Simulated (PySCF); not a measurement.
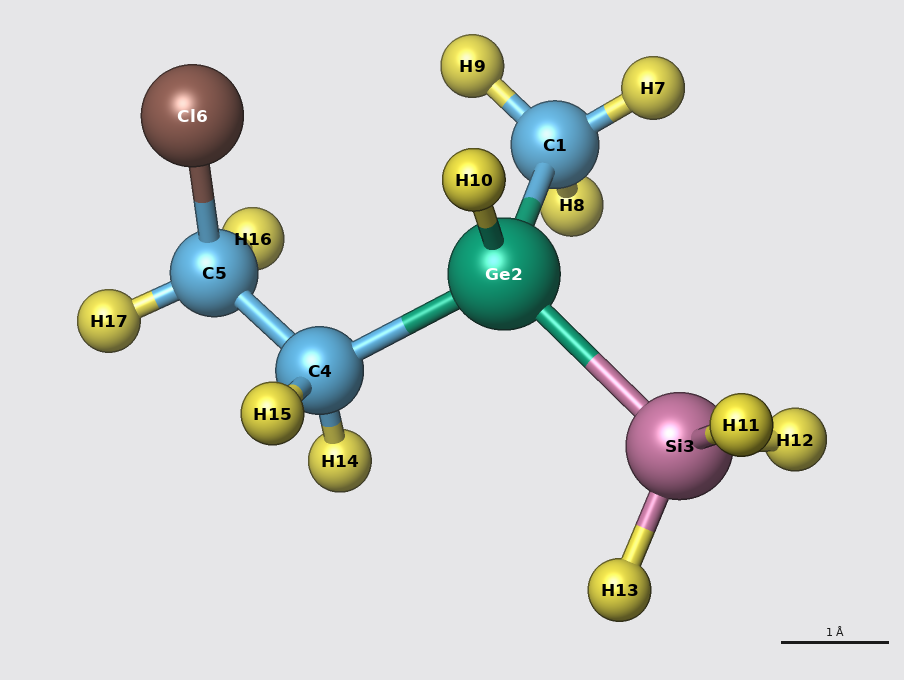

The atoms are numbered. The geometry was computed by an optimisation with GFN2-xTB. No frequency run is at hand to confirm it as a minimum.

Estimate the angles C1–Ge2–H10, Ge2–C1–H7, Ge2–Si3–H12, Ge2–Si3–H13, Ge2–C4–H14, C4–Ge2–H10, C4–C5–Cl6, C4–C5–H16, C4–C5–H17, C5–C4–H14, C5–C4–H15, Cl6–C5–H16.

```
      angle  degrees
 C1–Ge2–H10    106.5
  Ge2–C1–H7    110.5
Ge2–Si3–H12    110.8
Ge2–Si3–H13    110.9
 Ge2–C4–H14    109.9
 C4–Ge2–H10    106.4
  C4–C5–Cl6    109.5
  C4–C5–H16    111.3
  C4–C5–H17    112.7
  C5–C4–H14    108.1
  C5–C4–H15    109.5
 Cl6–C5–H16    106.5
```

Cost: the TDDFT B3LYP/def2-SVPD run behind this (17 atoms in its input) took 1.8 min of wall time on one thread of Arm Neoverse N1, with a peak memory of 0.94 GiB. The host was shared, so the time is rough.
